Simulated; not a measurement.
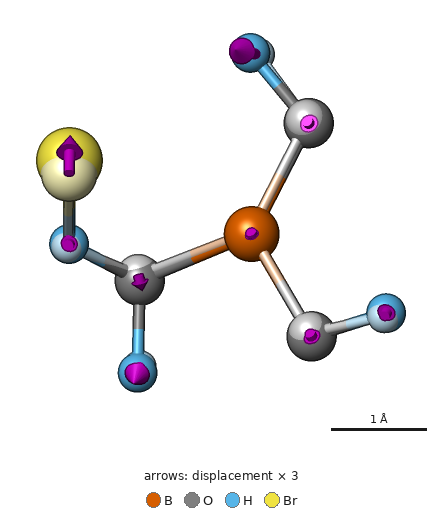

This is a constrained relaxation of BH4O3Br. The starting structure is drawn faded, the final one solid; purple arrows show the displacements, magnified 3 times. The two geometries are superimposed by the best rigid fit.

A ball-and-stick model, seen at a tilt.

The reaction that was planned forms B1–Br6, O2–H5 and breaks B1–O2, H5–Br6 (atoms numbered from 1 in input order).

These are results of RKS PBE0-D4/def2-SVP, not measurements.

The input:
```yaml
crystal:
  periodic: [false, false, false]
  atoms:
    - {symbol: B, position_ang: [0.022800, -0.345600, -0.178500]}
    - {symbol: O, position_ang: [0.221400, 1.175000, -0.489900]}
    - {symbol: O, position_ang: [1.110200, -1.118200, -0.101200]}
    - {symbol: O, position_ang: [-1.180100, -0.757700, -0.613900]}
    - {symbol: H, position_ang: [0.072400, 1.439000, 0.571400]}
    - {symbol: Br, position_ang: [-0.288800, 0.543700, 2.174100]}
    - {symbol: H, position_ang: [-0.526000, 1.488800, -1.017900]}
    - {symbol: H, position_ang: [1.933300, -0.733300, 0.194500]}
    - {symbol: H, position_ang: [-1.365200, -1.691700, -0.538500]}
basis:
  gaussian: {orbitals: def2-SVP}
hamiltonian: {xc: pbe0, dispersion: d4}
relax: {f_tol: 0.04, max_steps: 150, escape_saddle: false, constraints: [{distance: [0, 5]}, {distance: [1, 4]}, {distance: [0, 1]}, {distance: [4, 5]}]}
```

Launched with:
```bash
dft run in.yaml --threads 8 --pin off --events-out ev --progress --plain --max-ram 19148MiB
```

Which element moves most?

Hydrogen: up to 0.29 Å, against 0.18 Å for bromine.

What did the optimiser do to the structure, and how much energy did it gain?

H8 moves most after the best rigid fit: 0.29 Å. By element the largest moves are H 0.29 Å, Br 0.18 Å, O 0.07 Å, B 0.04 Å. Among the contacts that change: B1–O3 1.336 → 1.349 Å, O3–H8 0.956 → 0.963 Å. Among the angles between lasting bonds that change: B1–O3–H8 119.1° → 113.4°, B1–O4–H9 116.6° → 112.2°, H5–O2–H7 110.1° → 107.3°. Among other motions, groups turn about B1–O3 by about 25°. Over 6 geometry steps the energy falls by 5.05 kJ/mol. Largest force component left free by the constraints: 0.5 eV/Å at the start, 0.015 eV/Å at the end.

The PBE0-D4/def2-SVP run behind this (9 atoms in its input) needed 9 s (wall time) on 8 threads of Arm Neoverse V1. The host was shared with other jobs. The program was a development build.
